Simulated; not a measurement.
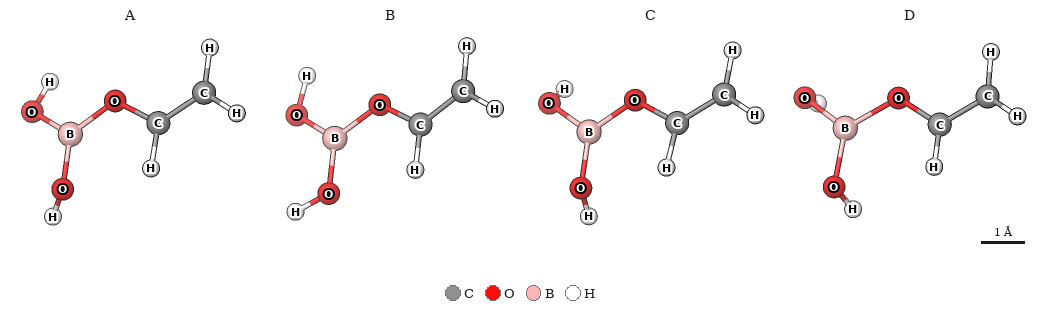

4 geometries from one relaxation of C$_{2}$H$_{5}$BO$_{3}$ (coarse preliminary run), in shuffled order. Style: ball-and-stick. Shown at a tilt.

The start comes from a force field.

Computed with RKS PBE-D4/def2-SVP. Set-up: force threshold 0.03 eV/Å; at most 200 steps.

Order the frames from highest to lowest energy.

Answer. D, C, A, B. They are steps 0, 3, 5, 9, at +1.640 eV, +0.688 eV, +0.259 eV relative to the last. The energy falls by 1.640 eV in 9 geometry steps. The largest force component goes from 2.8 to 0.022 eV/Å. An H atom moves most after the best rigid fit: 0.91 Å. Largest moves by element: H 0.91 Å, O 0.53 Å, B 0.34 Å, C 0.16 Å. Some distances before and after: B–O 1.539 → 1.387 Å, B–O 1.466 → 1.369 Å, C–H 1.037 → 1.104 Å, C–H 1.059 → 1.098 Å. Bond angles that change, for instance: B–O–H 101.1° → 111.0°, B–O–H 103.7° → 110.9°, O–C–H 120.1° → 115.0°. Among other motions, groups turn about B–O by about 90°, B–O by about 90°.

Run time: a run of the calculation behind this (11 atoms in its input) took 12 s of wall time on 4 threads of Arm Neoverse V1. The command was `dft run in.yaml --threads 4 --pin off --events-out ev --progress --plain --max-ram 10444MiB`. The host was shared, so the time is rough. The program was a development build.
